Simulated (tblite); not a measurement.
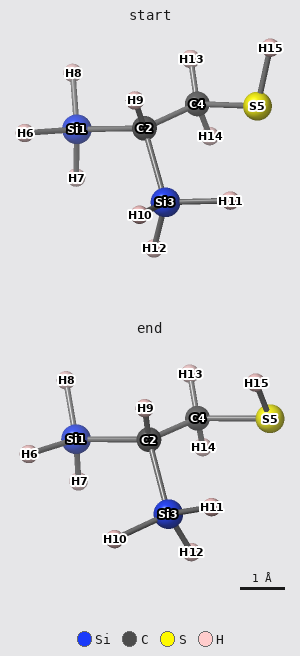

The structure of C₂H₁₀SSi₂ before (top) and after (bottom) a relaxation, at one scale.

A ball-and-stick model, seen at a tilt.

These are results of GFN2-xTB geometry optimisation, gas phase (tblite 0.8.0), not measurements. 

> Summarise the run.

The atom that moves furthest after the best rigid fit is H11 (1.15 Å). By element the largest moves are H 1.15 Å, S 0.68 Å, C 0.20 Å, Si 0.18 Å. Among the contacts that change: Si3–S5 3.032 → 3.297 Å, S5–H15 1.409 → 1.333 Å, C2–Si3 1.855 → 1.914 Å, Si1–C2 1.865 → 1.908 Å. Among the angles between lasting bonds that change: C4–S5–H15 107.4° → 95.9°, C2–C4–S5 105.8° → 113.3°, H13–C4–H14 114.3° → 108.5°. Among other motions, groups turn about C4–S5 by about 50°, C2–Si3 by about 45°. The energy falls by 14.9 kcal/mol in 132 geometry steps. Cost: 1.6 s on 1 thread of Arm Neoverse N1, on a shared host.
